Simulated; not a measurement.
# Ga: a trial structure relaxed, part 3 of 3

Aim: relax Ga from this start, graphite type (P6_3/mmc, No. 194), and see where it ends.

DFT r2SCAN, scalar-relativistic, plane waves, PAW. The steps go on from the part before.

## (4) Rough relaxation on the coarse mesh

input.yaml

```yaml
crystal:
  lattice:
    - [4.4178371818, 0.0, 0.0]
    - [-2.2089185909, 3.8259592293, 0.0]
    - [0.0, 0.0, 5.1196975059]
  atoms:
    - { symbol: Ga, position: [0.0, 0.0, 0.25] }
    - { symbol: Ga, position: [0.0, 0.0, 0.75] }
    - { symbol: Ga, position: [0.3333333333, 0.6666666667, 0.75] }
    - { symbol: Ga, position: [0.6666666667, 0.3333333333, 0.25] }
basis:
  ecutwfc: 500
kpoints:
  mp_grid: { grid: [6, 6, 4] }
hamiltonian:
  xc: r2scan
scf:
  occupations: { method: gaussian, width: 0.1 }
  lower_state_search: "off"
output:
  forces: true
  stress: true
  eigenvalues: true
relax:
  adjacent_minimum: "off"
  f_tol: 0.04
  max_steps: 70
  cell: { stress_tol: 0.4 }
```

The program printed, cut to the lines that bear on the results:

```text
Warning: RAYON_NUM_THREADS=1 ignored (pool sized by the plan → 1); use --threads N
[...]
Pseudopotentials: kind: paw
Pseudopotential: Ga, paw, valence charge 13, recommended cutoff 500 eV (meta_gga), Ga.paw
Functional definition: r2SCAN
[...]
Crystal: 4 atoms, lattice volume = 86.536 Å³
Basis set: ecut = 500 eV, 2203 PW (Γ), exchange–correlation on 144×144×160 points (64 copies of the dense FFT grid, shifted against one another)
[...]
  cell:  # Å, volume = 86.8151 Å³
    - [4.364801090992761, 3.590752863308009e-33, 0.0]
    - [-2.1824005454963804, 3.7800286272657644, 1.1153296500513303e-18]
    - [0.0, 1.4924755036469294e-18, 5.261817568335186]
  atoms:
    - { symbol: Ga, position: [-2.407412430484045e-34, -5.055566104016494e-34, 0.25] }
    - { symbol: Ga, position: [7.222237291452134e-35, 6.7407548053553255e-34, 0.75] }
    - { symbol: Ga, position: [0.3333333333333333, 0.6666666666666667, 0.75] }
    - { symbol: Ga, position: [0.6666666666666667, 0.3333333333333333, 0.25] }
```

It took 14 s on 1 thread of an x86-64 CPU, shared host; peak memory 0.67 GiB.

Relaxation path:

| step | energy from step 1 (eV/cell) | largest force component (eV/Å) | pressure (GPa) | volume (Å³) |
| --- | --- | --- | --- | --- |
| 1 | 0.0000 | 0.0000 | -0.03 | 86.54 |
| 2 | -0.0254 | 0.0000 | -0.11 | 86.94 |
| 3 | -0.0293 | 0.0000 | 0.08 | 86.82 |
| 4 | -0.0294 | 0.0000 | 0.09 | 86.82 |

Step 1 is the start. Step 4 repeats the geometry before it on a plane-wave basis chosen anew for that cell, so its energy need not be comparable with the rows above.

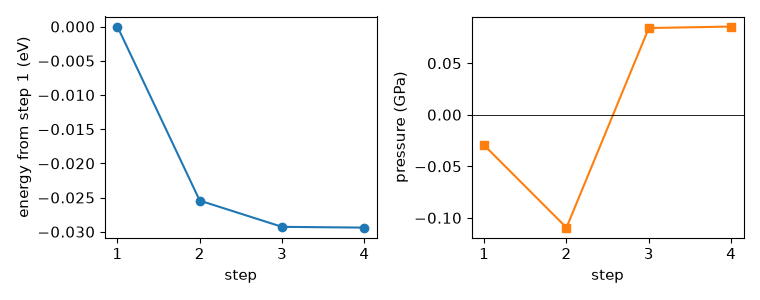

Energy and pressure along the relaxation.

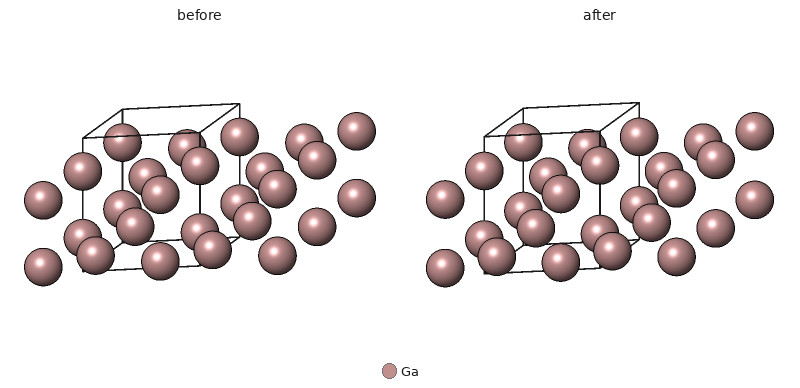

Before and after, at one scale.

|  | before | after | change |
| --- | --- | --- | --- |
| a (Å) | 4.418 | 4.365 | -1.2 % |
| b (Å) | 4.418 | 4.365 | -1.2 % |
| c (Å) | 5.120 | 5.262 | +2.8 % |
| volume (Å³/atom) | 21.63 | 21.70 | +0.3 % |
| shortest distance (Å) | 2.551 | 2.520 | -1.2 % |
| space group (0.01 Å) | P6_3/mmc | P6_3/mmc | same |

Forces and stress were held to the start's 24 operations: a distortion of lower symmetry was not tested.

## (5) Full relaxation

input.yaml

```yaml
crystal:
  lattice:
    - [4.364801091, 0.0, 0.0]
    - [-2.1824005455, 3.7800286273, 0.0]
    - [0.0, 0.0, 5.2618175683]
  atoms:
    - { symbol: Ga, position: [0.0, 0.0, 0.25] }
    - { symbol: Ga, position: [0.0, 0.0, 0.75] }
    - { symbol: Ga, position: [0.3333333333, 0.6666666667, 0.75] }
    - { symbol: Ga, position: [0.6666666667, 0.3333333333, 0.25] }
basis:
  ecutwfc: 500
kpoints:
  mp_grid: { grid: [12, 12, 10] }
hamiltonian:
  xc: r2scan
scf:
  occupations: { method: gaussian, width: 0.1 }
output:
  forces: true
  stress: true
  eigenvalues: true
relax:
  adjacent_minimum: "off"
  f_tol: 0.01
  max_steps: 80
  cell: { stress_tol: 0.05 }
```

The program printed:

```text
Warning: RAYON_NUM_THREADS=1 ignored (pool sized by the plan → 1); use --threads N
[... 9 set-up lines as earlier in the session ...]
Crystal: 4 atoms, lattice volume = 86.815 Å³
Basis set: ecut = 500 eV, 2197 PW (Γ), exchange–correlation on 128×128×160 points (64 copies of the dense FFT grid, shifted against one another)
Bands: 32, of which v1, the nominal top of the filled ones, is band 26 counted from 1 (25 counted from 0)
[... 2 set-up lines as earlier in the session ...]
k-points: 114 of 1440
[... 7 set-up lines as earlier in the session ...]
SCF iter   1: F=—  HF=-15160.339485 eV  |F-HF|=—  |Δ(HF+E_count)|=         —  Δρ=9.97e-3  dr2=4.82e-2  dr2_τ=3.81e-3  ethr=1.77e-3  ⟨swp⟩=5.5  Hψ=14405  notcnv=0
preconditioner: auto → LDOS  [metal: Δε(μ)=0.012 eV  Ē_g=16.564 eV  σ=0.100 eV  W_gap=0.07  n_scr=22 (ndim 8)  ℏωp=28.7 eV  f_vac=0.013  D(μ)=1.53/eV (n_scr^D=8)  β→1.0]
SCF iter   2: F=—  HF=-15160.392839 eV  |F-HF|=—  |Δ(HF+E_count)|=   5.34e-2  Δρ=9.62e-3  dr2=4.38e-2  dr2_τ=3.67e-4  ethr=9.26e-5  ⟨swp⟩=2.0  Hψ=8041  notcnv=0  defer=167
SCF iter   3: F=—  HF=-15160.341550 eV  |F-HF|=—  |Δ(HF+E_count)|=   5.13e-2  Δρ=1.25e-3  dr2=7.45e-4  dr2_τ=1.04e-5  ethr=8.42e-5  ⟨swp⟩=2.0  Hψ=6961  notcnv=0  defer=167
SCF iter   4: F=—  HF=-15160.341157 eV  |F-HF|=—  |Δ(HF+E_count)|=   3.94e-4  Δρ=1.26e-4  dr2=2.24e-5  dr2_τ=1.04e-7  ethr=1.43e-6  ⟨swp⟩=2.0  Hψ=6449  notcnv=0  defer=167
SCF iter   5: F=—  HF=-15160.341159 eV  |F-HF|=—  |Δ(HF+E_count)|=   2.48e-6  Δρ=5.28e-5  dr2=1.63e-6  dr2_τ=1.88e-8  ethr=4.31e-8  ⟨swp⟩=2.0  Hψ=6443  notcnv=0  defer=167
SCF iter   6: F=—  HF=-15160.341159 eV  |F-HF|=—  |Δ(HF+E_count)|=   5.29e-8  Δρ=3.94e-5  dr2=9.38e-7  dr2_τ=5.65e-9  ethr=3.13e-9  ⟨swp⟩=2.0  Hψ=6460  notcnv=0  defer=167
SCF iter   7: F=—  HF=-15160.341158 eV  |F-HF|=—  |Δ(HF+E_count)|=   7.61e-7  Δρ=1.67e-5  dr2=1.71e-7  dr2_τ=2.02e-10  ethr=1.80e-9  ⟨swp⟩=2.0  Hψ=6298  notcnv=0  defer=167
SCF iter   8: F=-15160.341158 eV  HF=-15160.341158 eV  |F-HF|=2.18e-8  |Δ(HF+E_count)|=   1.55e-7  Δρ=3.89e-6  dr2=8.35e-9  dr2_τ=9.17e-12  ethr=1.92e-10  ⟨swp⟩=8.3  Hψ=15128  notcnv=0
SCF 1 converged in 8 iterations: F = -15160.341158 eV  dr2 = 8.35e-9
relax step   1: F+E_penalty+E_count = -15160.34115810 eV  Δ(F+E_penalty+E_count) = +0.000e0 eV  max|allowed force component| = 1.758e-16 eV/Å  Δτ_max = 0.0000 Å  P = -0.154 GPa  Ω = 86.815 Å³  (8 SCF iters, dr2 threshold 1.00e-7 eV, accepted)
Crystal: 4 atoms, lattice volume = 86.991 Å³
[... 2 set-up lines as earlier in the session ...]
iter 1 solved again at ethr=1.09e-6 eV; its pass at ethr=3.10e-3 eV (dr2=5.65e-4 eV) is discarded
SCF iter   1: F=—  HF=-15160.344912 eV  |F-HF|=—  |Δ(HF+E_count)|=         —  Δρ=6.71e-4  dr2=5.09e-4  dr2_τ=4.00e-4  ethr=1.09e-6  ⟨swp⟩=2.0  Hψ=17621  notcnv=0
preconditioner: auto → LDOS  [metal: Δε(μ)=0.014 eV  Ē_g=16.378 eV  σ=0.100 eV  W_gap=0.08  n_scr=22 (ndim 8)  ℏωp=28.7 eV  f_vac=0.014  D(μ)=1.48/eV (n_scr^D=8)  β→1.0]
SCF iter   2: F=—  HF=-15160.346404 eV  |F-HF|=—  |Δ(HF+E_count)|=   1.49e-3  Δρ=2.83e-4  dr2=6.12e-5  dr2_τ=5.12e-7  ethr=9.79e-7  ⟨swp⟩=2.1  Hψ=6409  notcnv=0
SCF iter   3: F=—  HF=-15160.346423 eV  |F-HF|=—  |Δ(HF+E_count)|=   1.92e-5  Δρ=1.14e-4  dr2=7.05e-6  dr2_τ=5.83e-8  ethr=1.18e-7  ⟨swp⟩=2.0  Hψ=6601  notcnv=0
SCF iter   4: F=—  HF=-15160.346421 eV  |F-HF|=—  |Δ(HF+E_count)|=   1.84e-6  Δρ=4.64e-5  dr2=1.58e-6  dr2_τ=1.87e-8  ethr=1.35e-8  ⟨swp⟩=2.0  Hψ=6600  notcnv=0
SCF iter   5: F=-15160.346423 eV  HF=-15160.346423 eV  |F-HF|=6.91e-10  |Δ(HF+E_count)|=   1.38e-6  Δρ=7.33e-6  dr2=3.69e-8  dr2_τ=6.15e-10  ethr=7.69e-10  ⟨swp⟩=5.5  Hψ=15728  notcnv=0
SCF 2 converged in 5 iterations: F = -15160.346423 eV  dr2 = 3.69e-8
relax step   2: F+E_penalty+E_count = -15160.34642279 eV  Δ(F+E_penalty+E_count) = -5.265e-3 eV  max|allowed force component| = 4.742e-16 eV/Å  Δτ_max = 0.0000 Å  P = -0.151 GPa  Ω = 86.991 Å³  energy of the carried Pulay correction = -3.208e-5 eV  (5 SCF iters, dr2 threshold 4.00e-7 eV, accepted)
Crystal: 4 atoms, lattice volume = 86.726 Å³
Basis set: ecut = 500 eV, 2173 PW (Γ), exchange–correlation on 128×128×160 points (64 copies of the dense FFT grid, shifted against one another)
iter 1 solved again at ethr=1.03e-6 eV; its pass at ethr=3.10e-3 eV (dr2=5.37e-4 eV) is discarded
SCF iter   1: F=—  HF=-15160.347027 eV  |F-HF|=—  |Δ(HF+E_count)|=         —  Δρ=6.78e-4  dr2=4.92e-4  dr2_τ=4.11e-4  ethr=1.03e-6  ⟨swp⟩=2.0  Hψ=17804  notcnv=0
preconditioner: auto → LDOS  [metal: Δε(μ)=0.035 eV  Ē_g=16.398 eV  σ=0.100 eV  W_gap=0.20  n_scr=22 (ndim 8)  ℏωp=28.8 eV  f_vac=0.013  D(μ)=1.42/eV (n_scr^D=8)  β→1.0]
SCF iter   2: F=—  HF=-15160.348217 eV  |F-HF|=—  |Δ(HF+E_count)|=   1.19e-3  Δρ=2.89e-4  dr2=5.14e-5  dr2_τ=5.03e-7  ethr=9.46e-7  ⟨swp⟩=2.0  Hψ=6493  notcnv=0
SCF iter   3: F=—  HF=-15160.348230 eV  |F-HF|=—  |Δ(HF+E_count)|=   1.28e-5  Δρ=1.22e-4  dr2=7.65e-6  dr2_τ=7.71e-8  ethr=9.88e-8  ⟨swp⟩=2.0  Hψ=6598  notcnv=0
SCF iter   4: F=—  HF=-15160.348223 eV  |F-HF|=—  |Δ(HF+E_count)|=   6.85e-6  Δρ=3.79e-5  dr2=7.26e-7  dr2_τ=1.50e-8  ethr=1.47e-8  ⟨swp⟩=2.0  Hψ=6596  notcnv=0
SCF iter   5: F=-15160.348225 eV  HF=-15160.348225 eV  |F-HF|=1.33e-9  |Δ(HF+E_count)|=   1.51e-6  Δρ=5.42e-6  dr2=2.52e-8  dr2_τ=3.21e-10  ethr=7.69e-10  ⟨swp⟩=5.3  Hψ=15681  notcnv=0
SCF 3 converged in 5 iterations: F = -15160.348225 eV  dr2 = 2.52e-8
relax step   3: F+E_penalty+E_count = -15160.34822495 eV  Δ(F+E_penalty+E_count) = -1.802e-3 eV  max|allowed force component| = 6.708e-17 eV/Å  Δτ_max = 0.0000 Å  P = +0.115 GPa  Ω = 86.726 Å³  energy of the carried Pulay correction = +9.837e-5 eV  (5 SCF iters, dr2 threshold 4.00e-7 eV, accepted)
Crystal: 4 atoms, lattice volume = 86.914 Å³
iter 1 solved again at ethr=1.08e-8 eV; its pass at ethr=3.10e-3 eV (dr2=5.60e-6 eV) is discarded
SCF iter   1: F=—  HF=-15160.348122 eV  |F-HF|=—  |Δ(HF+E_count)|=         —  Δρ=7.88e-5  dr2=4.38e-6  dr2_τ=2.17e-5  ethr=1.08e-8  ⟨swp⟩=2.7  Hψ=18360  notcnv=0
preconditioner: auto → LDOS  [metal: Δε(μ)=0.044 eV  Ē_g=16.392 eV  σ=0.100 eV  W_gap=0.24  n_scr=22 (ndim 8)  ℏωp=28.7 eV  f_vac=0.014  D(μ)=1.43/eV (n_scr^D=8)  β→1.0]
SCF iter   2: F=—  HF=-15160.348227 eV  |F-HF|=—  |Δ(HF+E_count)|=   1.05e-4  Δρ=5.30e-5  dr2=1.23e-6  dr2_τ=5.18e-9  ethr=8.43e-9  ⟨swp⟩=2.0  Hψ=6620  notcnv=0
SCF iter   3: F=—  HF=-15160.348227 eV  |F-HF|=—  |Δ(HF+E_count)|=   4.69e-8  Δρ=1.79e-5  dr2=2.04e-7  dr2_τ=2.19e-9  ethr=2.36e-9  ⟨swp⟩=2.0  Hψ=6598  notcnv=0
SCF iter   4: F=-15160.348227 eV  HF=-15160.348227 eV  |F-HF|=3.13e-9  |Δ(HF+E_count)|=   1.99e-7  Δρ=2.39e-6  dr2=4.41e-9  dr2_τ=4.50e-10  ethr=1.01e-10  ⟨swp⟩=6.0  Hψ=17523  notcnv=0
SCF 4 converged in 4 iterations: F = -15160.348227 eV  dr2 = 4.41e-9
relax step   4: F+E_penalty+E_count = -15160.34822695 eV  Δ(F+E_penalty+E_count) = -2.006e-6 eV  max|allowed force component| = 2.752e-16 eV/Å  Δτ_max = 0.0000 Å  P = -0.005 GPa  Ω = 86.914 Å³  energy of the carried Pulay correction = +2.706e-5 eV  (4 SCF iters, dr2 threshold 5.23e-8 eV, accepted)
Initial wavefunctions: pseudopotential atomic-orbital guess (no wavefunctions were taken with the density)
iter 1 solved again at ethr=1.30e-7 eV; its pass at ethr=3.10e-3 eV (dr2=6.77e-5 eV) is discarded
SCF iter   1: F=—  HF=-15160.348146 eV  |F-HF|=—  |Δ(HF+E_count)|=         —  Δρ=8.59e-5  dr2=1.82e-7  dr2_τ=2.65e-7  ethr=1.30e-7  ⟨swp⟩=2.2  Hψ=21436  notcnv=0
preconditioner: auto → LDOS  [metal: Δε(μ)=0.044 eV  Ē_g=16.391 eV  σ=0.100 eV  W_gap=0.24  n_scr=22 (ndim 8)  ℏωp=28.7 eV  f_vac=0.014  D(μ)=1.43/eV (n_scr^D=8)  β→1.0]
SCF iter   2: F=—  HF=-15160.348223 eV  |F-HF|=—  |Δ(HF+E_count)|=   7.78e-5  Δρ=4.79e-6  dr2=1.76e-8  dr2_τ=1.81e-10  ethr=3.49e-10  ⟨swp⟩=2.0  Hψ=6620  notcnv=0
SCF iter   3: F=—  HF=-15160.348223 eV  |F-HF|=—  |Δ(HF+E_count)|=   2.01e-8  Δρ=3.78e-6  dr2=6.19e-9  dr2_τ=1.88e-10  ethr=3.39e-11  ⟨swp⟩=2.0  Hψ=6611  notcnv=0
SCF iter   4: F=—  HF=-15160.348223 eV  |F-HF|=—  |Δ(HF+E_count)|=  5.64e-11  Δρ=8.03e-7  dr2=2.92e-10  dr2_τ=4.84e-12  ethr=1.19e-11  ⟨swp⟩=2.0  Hψ=6595  notcnv=0
SCF iter   5: F=-15160.348223 eV  HF=-15160.348223 eV  |F-HF|=3.09e-11  |Δ(HF+E_count)|=  4.55e-11  Δρ=2.08e-7  dr2=2.06e-11  dr2_τ=8.75e-14  ethr=1.00e-12  ⟨swp⟩=4.7  Hψ=13948  notcnv=0
SCF 5 converged in 5 iterations: F = -15160.348223 eV  dr2 = 2.06e-11
relax step   5: F+E_penalty+E_count = -15160.34822334 eV  Δ(F+E_penalty+E_count) = +3.610e-6 eV  max|allowed force component| = 2.336e-16 eV/Å  Δτ_max = 0.0000 Å  P = -0.005 GPa  Ω = 86.914 Å³  stress off target by 8.73e-3 GPa  SCF on the basis re-selected at this cell (its energy is not comparable with the rows above)  (5 SCF iters)
basis re-selected at this cell: Δ(F+E_penalty+E_count) = +3.610e-6 eV, ΔP = +0.000 GPa vs the last step (what re-selecting the basis moved, of the pressure what is left beyond the Pulay correction that the steps carried, after the strain that the cell walked since its last selection, with what the two solves' SCF thresholds leave and, on support functions, any second-order correction that the steps lacked; it is no measure of the basis error at this ecutwfc). This SCF's stress stands 8.73e-3 GPa from its target on what of the cell is left free (relax.cell.stress_tol is 5.00e-2 GPa) and its largest allowed force component is 2.34e-16 eV/Å (relax.f_tol is 1.00e-2 eV/Å): within both
SCF converged after 5 iterations
Free energy (F): -15160.348223 eV
Harris-Foulkes:  -15160.348223 eV  (|F-HF|=3.09e-11)
Internal energy: -15160.341052 eV  (E = F + TS)
E sigma→0 (E₀):  -15160.344637 eV
Entropy (-TS):   -0.007172 eV (-1.793 meV/atom)
Fermi energy:    7.652187 eV
--- Per-component energies (eV) ---
  E_band       = -268.764163
  E_kinetic    = 457.500502
  E_local      = -7956.816096  (includes V_loc(G=0)·N_el)
  E_nonlocal   = 1694.852555
  E_hartree    = 3716.747535
  E_xc         = -249.860111
  E_vxc        = -239.042043  (∫ρ·V_xc dr)
  E_paw        = -7999.504190  (= ΣΔE_a)
  E_vpaw       = -1671.987171  (= ΣTr[D̂ρ^β])
  E_aug_tail   = -0.000183  (compensation charges beyond the density's cutoff)
  E_vtau       = 13.232845  (kinetic-family band-sum trace: ∫τ·v_τ [+ j·A + Jᵃ·Aᵃ] dr)
  E_ewald      = -4820.648786
  E_core_change = -2.612279  (= ΣΔE_core)
  E_smearing   = -0.007172  (= −TS)
  E_closure    = -0.000000  (closes the sum)
  Σ components = -15160.348223   (vs F -15160.348223, Δ=0.00e0)
--- Forces (eV/Å), atoms counted from 1 ---
  atom   1  Ga    -0.00000000     0.00000000     0.00000000
  atom   2  Ga    -0.00000000    -0.00000000    -0.00000000
  atom   3  Ga     0.00000000     0.00000000    -0.00000000
  atom   4  Ga    -0.00000000    -0.00000000     0.00000000
  max |Σ_I F_I| component: 7.40e-17 eV/Å
--- Stress (GPa, compression-positive) ---
       -0.008731      -0.000000      -0.000000
        0.000000      -0.008731      -0.000000
       -0.000000       0.000000       0.002657
  P = ⅓ Tr σ = -0.0049 GPa (-0.049 kbar)
--- Band table (eV; the first three rows and the last of 114) ---
  k-point 0: bands = ["-7.9801", "-7.9244", "-7.8383", "-7.8383", "-7.8043", "-7.8043", "-7.7714", "-7.7714", "-7.7633", "-7.7633", "-7.6904", "-7.5513", "-7.5513", "-7.5350", "-7.5350", "-7.4994", "-7.4994", "-7.4010", "-7.4010", "-7.3121", "-3.1330", "1.1887", "3.8170", "7.4195", "7.4195", "7.7014", "8.8582", "8.8582", "10.3596", "12.5130", "12.7907", "12.7907"]
  k-point 1: bands = ["-7.9754", "-7.9241", "-7.8371", "-7.8371", "-7.8052", "-7.8052", "-7.7706", "-7.7706", "-7.7630", "-7.7630", "-7.6840", "-7.5493", "-7.5493", "-7.5336", "-7.5336", "-7.5001", "-7.5001", "-7.4057", "-7.4057", "-7.3225", "-3.0799", "0.8463", "4.2467", "7.4643", "7.4643", "7.7359", "8.8560", "8.8560", "10.2977", "12.4869", "12.6319", "12.6319"]
  k-point 2: bands = ["-7.9632", "-7.9236", "-7.8338", "-7.8338", "-7.8077", "-7.8077", "-7.7684", "-7.7684", "-7.7623", "-7.7623", "-7.6640", "-7.5429", "-7.5429", "-7.5295", "-7.5295", "-7.5021", "-7.5021", "-7.4189", "-7.4189", "-7.3526", "-2.9205", "0.1599", "5.1874", "7.5955", "7.5955", "7.8356", "8.8352", "8.8352", "10.1126", "12.3016", "12.3016", "12.5015"]
  k-point 113: bands = ["-7.9765", "-7.9765", "-7.8943", "-7.8943", "-7.8447", "-7.8447", "-7.8382", "-7.8382", "-7.7736", "-7.7736", "-7.5435", "-7.5435", "-7.4947", "-7.4947", "-7.4804", "-7.4804", "-7.4593", "-7.4593", "-7.2609", "-7.2609", "0.8947", "0.8947", "1.5151", "1.5151", "4.4746", "4.4746", "11.6817", "11.6817", "11.9828", "11.9828", "14.3274", "14.3274"]
--- Relaxed structure (4 steps of the walk, 4 accepted, 1 SCFs on fresh bases) ---
  F+E_penalty+E_count = -15160.34822334 eV   max|allowed force component| = 2.336e-16 eV/Å   (the final SCF, on the basis selected at the relaxed cell)
  cell:  # Å, volume = 86.9135 Å³
    - [4.334076714099521, 3.0375713031444427e-33, -6.734841019655844e-19]
    - [-2.1670383570497607, 3.7534205363607707, 3.3674205098279505e-19]
    - [-8.118927771960071e-19, 3.9669791415716266e-33, 5.342733435701149]
  atoms:
    - { symbol: Ga, position: [1.8476890403965044e-33, 5.409206717461198e-33, 0.25000000000000006] }
    - { symbol: Ga, position: [-1.9500040686920763e-33, -6.105525321592781e-33, 0.7500000000000001] }
    - { symbol: Ga, position: [0.33333333333333337, 0.6666666666666669, 0.7500000000000001] }
    - { symbol: Ga, position: [0.6666666666666667, 0.33333333333333337, 0.25000000000000006] }
```

It took 61 s on 1 thread of an x86-64 CPU, shared host; peak memory 0.77 GiB.

The steps of the relaxation:

```
step  E - E(step 1) (eV/cell)  largest force component (eV/Å)  pressure (GPa)  volume (Å³)
   1                   0.0000                          0.0000           -0.15        86.82
   2                  -0.0053                          0.0000           -0.15        86.99
   3                  -0.0071                          0.0000            0.11        86.73
   4                  -0.0071                          0.0000           -0.01        86.91
   5                  -0.0071                          0.0000            0.00        86.91
```

Step 1 is the start. Step 5 repeats the geometry before it on a plane-wave basis chosen anew for that cell, so its energy need not be comparable with the rows above.

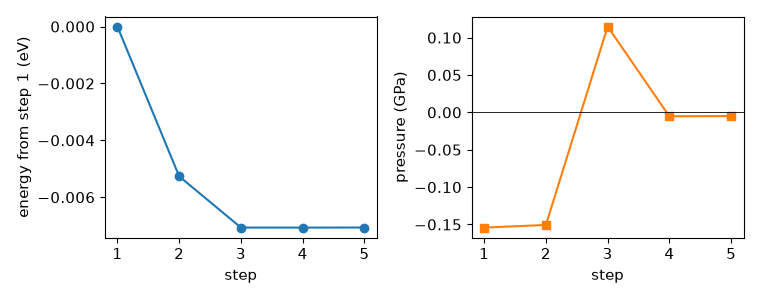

Energy and pressure along the relaxation.

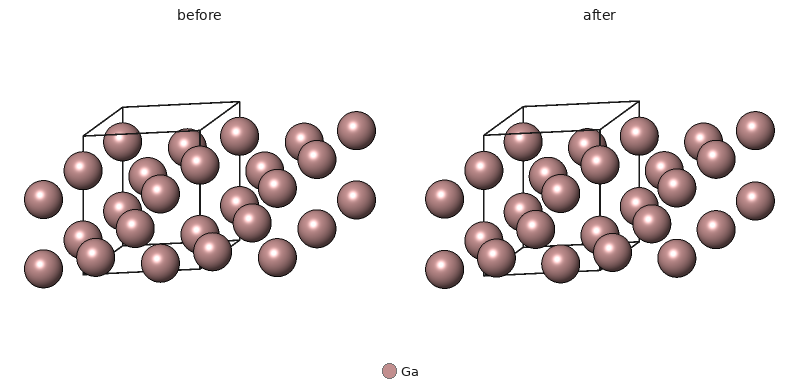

Before and after, at one scale.

|  | before | after | change |
| --- | --- | --- | --- |
| a (Å) | 4.365 | 4.334 | -0.7 % |
| b (Å) | 4.365 | 4.334 | -0.7 % |
| c (Å) | 5.262 | 5.343 | +1.5 % |
| volume (Å³/atom) | 21.70 | 21.73 | +0.1 % |
| shortest distance (Å) | 2.520 | 2.502 | -0.7 % |
| space group (0.01 Å) | P6_3/mmc | P6_3/mmc | same |

The run keeps the 24 symmetry operations of the start, so it could not have lowered the symmetry.

## (6) Results

The summary covers parts 1 to 3. Changes of volume or cell count from the first structure of part 1.

```
       quantity                                                                       value
           cell  a = 4.334 Å, b = 4.334 Å, c = 5.343 Å, α = 90.00°, β = 90.00°, γ = 120.00°
    space group                                                          P6_3/mmc (No. 194)
         volume                                                               21.73 Å³/atom
gap on the mesh                                                                none (metal)
```

What this shows: The space group stayed P6_3/mmc, and from the first guess the volume went from 20.67 to 21.73 Å³/atom.
